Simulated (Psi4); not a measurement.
# Single-point calculation of C₂H₃FO (charge −1)

C₂H₃FO, charge −1, multiplicity 2, computed with BP86/cc-pVDZ-DK, UKS, sfX2C (Psi4 1.11).

The geometry is that of the parent species in another charge or spin state. The geometry comes from this level: PBE0-D4/def2-TZVP.

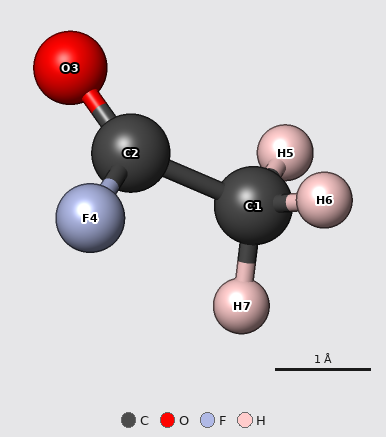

The input geometry (ball-and-stick view, seen at a tilt; atoms are numbered from 1 in the order of the input). Bond lengths as drawn: C–C 1.49 Å, C–F 1.35 Å, C–H 1.09 Å and C–O 1.18 Å.

Summary:

- outcome: converged
- total energy: −253.185663 hartree
- basis functions: 71
- ⟨S²⟩: 0.752
- hardware: 1 thread of Intel Xeon (Granite Rapids), 128 GiB of memory available, shared host
- wall time: 12 s
- peak memory: 1 GiB

The record of the run, not the program, notes: unbound anion.

Input file (calc.in):
```
memory 1.6 GB

molecule molecule1 {
  -1 2
  C      0.485310     0.015050     0.443640
  C     -0.694890    -0.034350    -0.460580
  O     -1.835410    -0.165690    -0.191770
  F     -0.310690     0.097630    -1.749400
  H      0.165320    -0.091900     1.476660
  H      1.180650    -0.783140     0.176830
  H      1.009710     0.962410     0.304610
  units angstrom
  symmetry c1
}

set basis cc-pVDZ-DK
set reference uks
set puream true
set scf_type pk
set dft_radial_points 99
set dft_spherical_points 590
set maxiter 100
set relativistic x2c

e, wfn = energy('bp86', return_wfn=True)
```

Command:
```bash
psi4 -i calc.in -o calc.out -n 1
```

The program's output:
```
Psi4 1.11 release

Relativistic analytic gradients are not implemented yet, re-routing to finite differences.

   => Loading Basis Set <=

    Name: CC-PVDZ-DK
    Role: ORBITAL
    Keyword: BASIS

         ---------------------------------------------------------
                                   SCF
                              UKS Reference
                        1 Threads,   1525 MiB Core
         ---------------------------------------------------------

  ==> Geometry <==

    Molecular point group: c1
    Full point group: C1

    Geometry (in Angstrom), charge = -1, multiplicity = 2:

       Center              X                  Y                   Z               Mass
    ------------   -----------------  -----------------  -----------------  -----------------
         C            1.056134210753     0.030189925589     1.000473197441    12.000000000000
         C           -0.124065789247    -0.019210074411     0.096253197441    12.000000000000
         O           -1.264585789247    -0.150550074411     0.365063197441    15.994914619570
         F            0.260134210753     0.112769925589    -1.192566802559    18.998403162730
         H            0.736144210753    -0.076760074411     2.033493197441     1.007825032230
         H            1.751474210753    -0.768000074411     0.733663197441     1.007825032230
         H            1.580534210753     0.977549925589     0.861443197441     1.007825032230

  Running in c1 symmetry.

  Rotational constants: A =      0.37136  B =      0.32627  C =      0.17944 [cm^-1]
  Rotational constants: A =  11133.02121  B =   9781.26557  C =   5379.46482 [MHz]
  Nuclear repulsion =  119.233300920272825

  Charge       = -1
  Multiplicity = 2
  Electrons    = 33
  Nalpha       = 17
  Nbeta        = 16

  ==> Algorithm <==

  SCF Algorithm Type is PK.
  DIIS enabled.
  MOM disabled.
  Fractional occupation disabled.
  Guess Type is SAD.
  Energy threshold   = 1.00e-06
  Density threshold  = 1.00e-06
  Integral threshold = 1.00e-12

  ==> Primary Basis <==

  Basis Set: CC-PVDZ-DK
    Blend: CC-PVDZ-DK
    Number of shells: 33
    Number of basis functions: 71
    Number of Cartesian functions: 75
    Spherical Harmonics?: true
    Max angular momentum: 2

  ==> DFT Potential <==

   => LibXC <=

    Version 7.1.2

   => Composite Functional: BP86 <=

    BP86 GGA Exchange-Correlation Functional

    Deriv               =              1
    GGA                 =           TRUE
    Meta                =          FALSE

    Exchange Hybrid     =          FALSE
    MP2 Hybrid          =          FALSE

   => Exchange Functionals <=

    1.0000     XC_GGA_X_B88

   => Correlation Functionals <=

    1.0000     XC_GGA_C_P86

   => LibXC Density Thresholds  <==

    XC_GGA_C_P86:  1.00E-15
    XC_GGA_X_B88:  1.00E-15

   => Molecular Quadrature <=

    Radial Scheme          =       TREUTLER
    Pruning Scheme         =           NONE
    Nuclear Scheme         =       TREUTLER

    Blocking Scheme        =         OCTREE
    BS radius alpha        =              1
    Pruning alpha          =              1
    Radial Points          =             99
    Spherical Points       =            590
    Total Points           =         387951
    Total Blocks           =           2845
    Max Points             =            256
    Max Functions          =             71
    Weights Tolerance      =       1.00E-15

   => Loading Basis Set <=

    Name: (CC-PVDZ-DK AUX)
    Role: DECON
    Keyword: BASIS_RELATIVISTIC

  ==> Integral Setup <==

  Using in-core PK algorithm.
   Calculation information:
      Number of atoms:                   7
      Number of AO shells:              33
      Number of primitives:            103
      Number of atomic orbitals:        75
      Number of basis functions:        71

      Integral cutoff                 1.00e-12
      Number of threads:                 1

  Performing in-core PK
  Using 6535692 doubles for integral storage.
  We computed 157160 shell quartets total.
  Whereas there are 157641 unique shell quartets.

  ==> DiskJK: Disk-Based J/K Matrices <==

    J tasked:                  Yes
    K tasked:                   No
    wK tasked:                  No
    Memory [MiB]:              440
    Schwarz Cutoff:          1E-12

  Cached 100.0% of DFT collocation blocks in 0.688 [GiB].

 OEINTS: Using relativistic (X2C) overlap, kinetic, and potential integrals.
         ------------------------------------------------------------
         Spin-Free X2C Integrals at the One-Electron Level (SFX2C-1e)
         ------------------------------------------------------------

  ==> X2C Options <==

    Computational Basis: CC-PVDZ-DK
    X2C Basis: (CC-PVDZ-DK AUX)
    The X2C Hamiltonian will be computed in the X2C Basis

    Comparing only 71 out of 125 elements of H_Dirac

    The 1-norm of |H_X2C - H_Dirac| is: 38.991870140472

    WARNING: The X2C and Dirac Hamiltonians have substatially different eigenvalues!
             This is probably caused by the recontraction of the basis set.

  Minimum eigenvalue in the overlap matrix is 5.1997398861E-03.
  Reciprocal condition number of the overlap matrix is 1.0340875150E-03.
    Using symmetric orthogonalization.

  ==> Pre-Iterations <==

  SCF Guess: Superposition of Atomic Densities via on-the-fly atomic UHF (no occupation information).

   -------------------------
    Irrep   Nso     Nmo
   -------------------------
     A         71      71
   -------------------------
    Total      71      71
   -------------------------

  ==> Iterations <==

                        Total Energy        Delta E     RMS |[F,P]|

   @UKS iter SAD:  -252.90591696549993   -2.52906e+02   0.00000e+00
   @UKS iter   1:  -252.70767486807765    1.98242e-01   1.38068e-02 ADIIS/DIIS
   @UKS iter   2:  -251.08506478022406    1.62261e+00   2.66202e-02 ADIIS/DIIS
   @UKS iter   3:  -253.03933066022344   -1.95427e+00   7.55169e-03 ADIIS/DIIS
   @UKS iter   4:  -253.16946856871544   -1.30138e-01   2.64635e-03 ADIIS/DIIS
   @UKS iter   5:  -253.09667738662969    7.27912e-02   4.33005e-03 ADIIS/DIIS
   @UKS iter   6:  -253.18522466198996   -8.85473e-02   4.09215e-04 ADIIS/DIIS
   @UKS iter   7:  -253.18547379988982   -2.49138e-04   2.46121e-04 ADIIS/DIIS
   @UKS iter   8:  -253.18558668886553   -1.12889e-04   1.65760e-04 ADIIS/DIIS
   @UKS iter   9:  -253.18565693494287   -7.02461e-05   4.70817e-05 DIIS
   @UKS iter  10:  -253.18566288199185   -5.94705e-06   6.96067e-06 DIIS
   @UKS iter  11:  -253.18566299284336   -1.10852e-07   2.92705e-06 DIIS
   @UKS iter  12:  -253.18566301591451   -2.30712e-08   1.11768e-06 DIIS
   @UKS iter  13:  -253.18566302018434   -4.26982e-09   1.84879e-07 DIIS
  Energy and wave function converged.

  ==> Post-Iterations <==

   Electrons on quadrature grid:
      Nalpha   =   17.0000001343 ; deviation = 1.343e-07
      Nbeta    =   16.0000000512 ; deviation = 5.124e-08
      Ntotal   =   33.0000001855 ; deviation = 1.855e-07

   @Spin Contamination Metric:   1.969200031E-03
   @S^2 Expected:                7.500000000E-01
   @S^2 Observed:                7.519692000E-01
   @S   Expected:                5.000000000E-01
   @S   Observed:                5.000000000E-01

    Orbital Energies [Eh]
    ---------------------

    Alpha Occupied:

       1A    -24.061435     2A    -18.485243     3A     -9.721607
       4A     -9.695046     5A     -0.867629     6A     -0.678654
       7A     -0.444016     8A     -0.278924     9A     -0.188467
      10A     -0.184864    11A     -0.166288    12A     -0.122221
      13A     -0.121366    14A     -0.065728    15A     -0.040208
      16A      0.031614    17A      0.224845

    Alpha Virtual:

      18A      0.233576    19A      0.289527    20A      0.299765
      21A      0.392779    22A      0.449411    23A      0.501131
      24A      0.622124    25A      0.657081    26A      0.699800
      27A      0.705394    28A      0.715581    29A      0.786785
      30A      0.795289    31A      0.818870    32A      0.863652
      33A      0.977836    34A      1.048863    35A      1.097169
      36A      1.188861    37A      1.203937    38A      1.259137
      39A      1.359760    40A      1.363510    41A      1.402693
      42A      1.475800    43A      1.478012    44A      1.552079
      45A      1.601488    46A      1.717349    47A      1.753434
      48A      1.796094    49A      1.822688    50A      1.861566
      51A      1.953352    52A      1.992280    53A      2.104057
      54A      2.136784    55A      2.324710    56A      2.339902
      57A      2.438780    58A      2.514759    59A      2.571680
      60A      2.579918    61A      2.690719    62A      2.869136
      63A      2.890387    64A      3.261284    65A      3.406735
      66A      3.650861    67A      3.733138    68A      3.744163
      69A      3.922610    70A      4.128305    71A      4.254510

    Beta Occupied:

       1A    -24.060381     2A    -18.478711     3A     -9.713802
       4A     -9.695457     5A     -0.864285     6A     -0.667635
       7A     -0.438590     8A     -0.271473     9A     -0.181813
      10A     -0.169764    11A     -0.162754    12A     -0.115331
      13A     -0.114989    14A     -0.062203    15A     -0.015101
      16A      0.037077

    Beta Virtual:

      17A      0.244812    18A      0.265440    19A      0.294151
      20A      0.324651    21A      0.408493    22A      0.455594
      23A      0.507182    24A      0.637090    25A      0.662861
      26A      0.704108    27A      0.723728    28A      0.731756
      29A      0.799130    30A      0.800147    31A      0.826233
      32A      0.875437    33A      0.991212    34A      1.054768
      35A      1.108817    36A      1.193343    37A      1.224091
      38A      1.263977    39A      1.366586    40A      1.382005
      41A      1.405489    42A      1.480078    43A      1.488914
      44A      1.558695    45A      1.620686    46A      1.726886
      47A      1.759682    48A      1.805140    49A      1.830047
      50A      1.876664    51A      1.957776    52A      2.006654
      53A      2.115180    54A      2.142467    55A      2.333453
      56A      2.348349    57A      2.444424    58A      2.520826
      59A      2.576481    60A      2.592613    61A      2.696598
      62A      2.890027    63A      2.911846    64A      3.283257
      65A      3.410652    66A      3.661621    67A      3.737407
      68A      3.748298    69A      3.928825    70A      4.129839
      71A      4.257206

    Final Occupation by Irrep:
              A
    DOCC [    16 ]
    SOCC [     1 ]
    NA   [    17 ]
    NB   [    16 ]

  @UKS Final Energy:  -253.18566302018434

   => Energetics <=

    Nuclear Repulsion Energy =            119.2333009202728249
    One-Electron Energy =                -592.4871436320315752
    Two-Electron Energy =                 251.5034172930032526
    DFT Exchange-Correlation Energy =     -31.4352376014288240
    Empirical Dispersion Energy =           0.0000000000000000
    VV10 Nonlocal Energy =                  0.0000000000000000
    Total Energy =                       -253.1856630201843359

  UHF NO Occupations:
  HONO-2 :   15  A 1.9997017
  HONO-1 :   16  A 1.9996650
  HONO-0 :   17  A 1.0000000
  LUNO+0 :   18  A 0.0003350
  LUNO+1 :   19  A 0.0002983
  LUNO+2 :   20  A 0.0001427
  LUNO+3 :   21  A 0.0001217

Computation Completed

Properties will be evaluated at   0.000000,   0.000000,   0.000000 [a0]

Properties computed using the SCF density matrix

 Multipole Moments:

 ------------------------------------------------------------------------------------
     Multipole            Electronic (a.u.)      Nuclear  (a.u.)        Total (a.u.)
 ------------------------------------------------------------------------------------

 L = 1.  Multiply by 2.5417464519 to convert [e a0] to [Debye]
 Dipole X            :         -3.3276740            3.5622939            0.2346199
 Dipole Y            :          0.0283688            0.0173810            0.0457498
 Dipole Z            :         -4.8642896            4.5284685           -0.3358211
 Magnitude           :                                                    0.4122079

 ------------------------------------------------------------------------------------

	total time  =         11 seconds =       0.18 minutes

    Psi4 run time: 0:00:10.81
```
